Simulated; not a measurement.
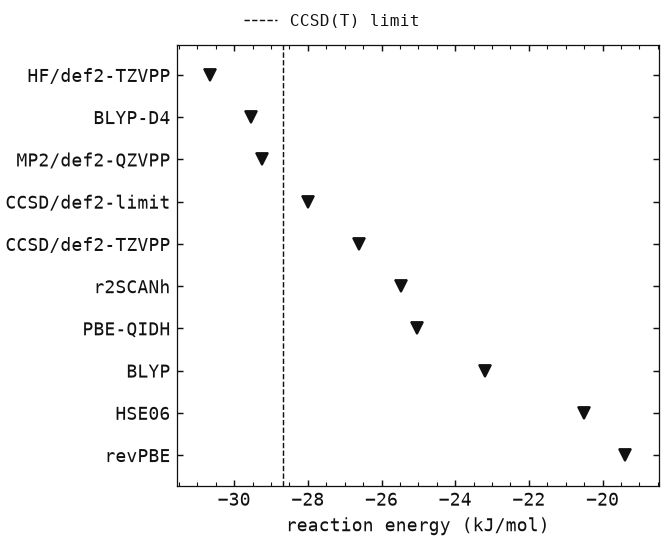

Electronic reaction energy of CH₆Sn ([CH3][SnH3]) + SiNH₅ (N[SiH3]) → SnSiNH₇ ([SiH3][NH][SnH3]) + CH₄ (C) (SMILES in brackets) at several levels (functionals in def2-TZVPP unless a basis is named), isolated molecules at PBE0-D4 triple-zeta geometries, minima by their frequencies, no zero-point or thermal terms. The line is frozen-core CCSD(T) at the basis limit (MP2 extrapolated from triple and quadruple zeta, plus CCSD(T) less MP2 in a smaller set). PBE-QIDH holds a correlation term that converges slowly with the basis, so part of the distance to the limit is basis error. No dispersion term is added to r2SCANh, PBE-QIDH, BLYP, HSE06 and revPBE. The distance of MP2/def2-QZVPP and CCSD/def2-TZVPP to the limit includes basis error. Core potentials past Kr.

> Which level comes closest to the line (CCSD(T) limit), and which misses most?

Closest MP2/def2-QZVPP (−29.2 kJ/mol), against −28.7 kJ/mol; farthest revPBE (−19.4 kJ/mol).

> What do zero-point energy and temperature add?

Zero-point change −2.4 kJ/mol; at 298.15 K and 1 bar the CCSD(T) limit plus thermal terms gives an enthalpy of reaction of −28.9 and a free energy of −28.6 kJ/mol (harmonic PBE0-D4 modes, ideal gas).

Note: outer-core shells are correlated without core-valence functions, which makes the correlated values less sure; spin-orbit coupling is left out, and with Sn it can shift these values.
